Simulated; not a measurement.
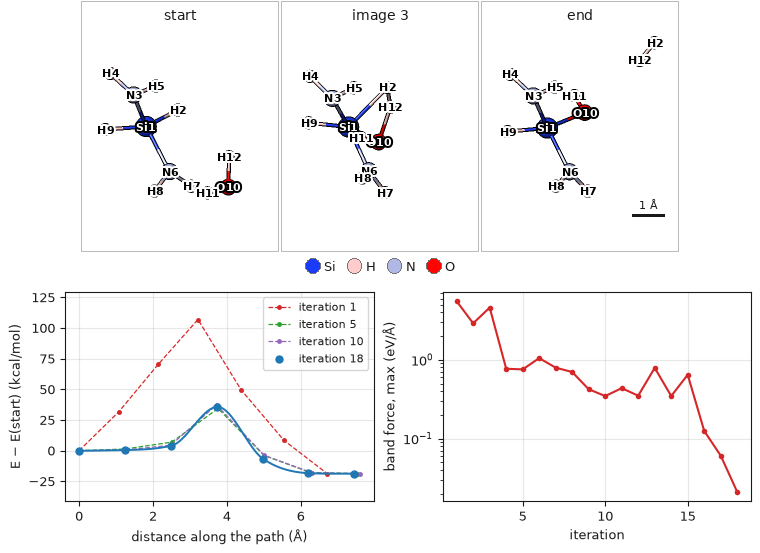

A nudged-elastic-band calculation for SiN2H8O. Images are numbered from 0 (start) to 6 (end). The plot follows the band through its iterations. The picture is a ball-and-stick view, seen from a free direction.

Level of theory: RKS PBE0-D4/6-31G* in the program. Set-up: 5 movable images; climbing image; force threshold 0.03 eV/Å; iteration limit 60; starting path through a guess of the saddle point.

> Judge this run.

The result is final at these settings. The band converged in 18 iterations. The largest component of the band force went from 5.5 to 0.021 eV/Å. The climbing image converged on the top of the path. Its vibrational analysis gives one imaginary mode (1276i cm⁻¹), as a transition state must have. The first iteration put the highest image at 107.0 kcal/mol. The energy climbs by 35.7 kcal/mol to image 3 and then falls by 54.4 kcal/mol, so the end point sits at −18.7 kcal/mol.

Cost: 5.8 min on 1 thread of Arm Neoverse V1, with other jobs on the host, peak memory 0.16 GiB.
